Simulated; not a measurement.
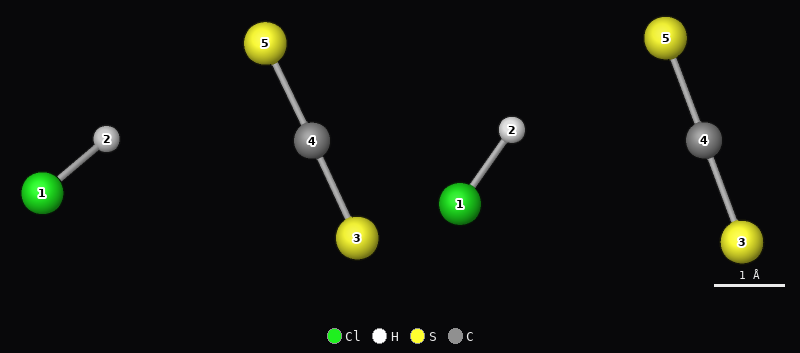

Two geometries of CHClS2 (coarse preliminary run), drawn at one scale. One is the start of a relaxation, the other its converged end. A ball-and-stick model, seen face on.

These are results of an electronic-structure code, RKS PBE-D4/def2-SVP, not measurements. (force threshold 0.03 eV/Å; at most 250 steps)

### Which of the two is the end point?

The right one is the relaxed one. The energy falls by 0.97 kcal/mol in 7 accepted moves (8 points after the start). The largest force component goes from 0.96 to 0.015 eV/Å. The line search rejected the trial step at point 2 of the run, counted from 0. The largest move after the best rigid fit is that of Cl1, 0.34 Å. By element the largest moves are Cl 0.34 Å, H 0.30 Å, S 0.23 Å, C 0.12 Å. Some distances before and after: C4–S5 1.555 → 1.576 Å, Cl1–H2 1.283 → 1.303 Å, S3–C4 1.548 → 1.565 Å. Cost: 5.5 s on 4 threads of Arm Neoverse V2, with other jobs on the host.

Limits of the set-up: the start holds two separate molecules, 2.7 Å apart at their closest, whose relative position is a soft coordinate.
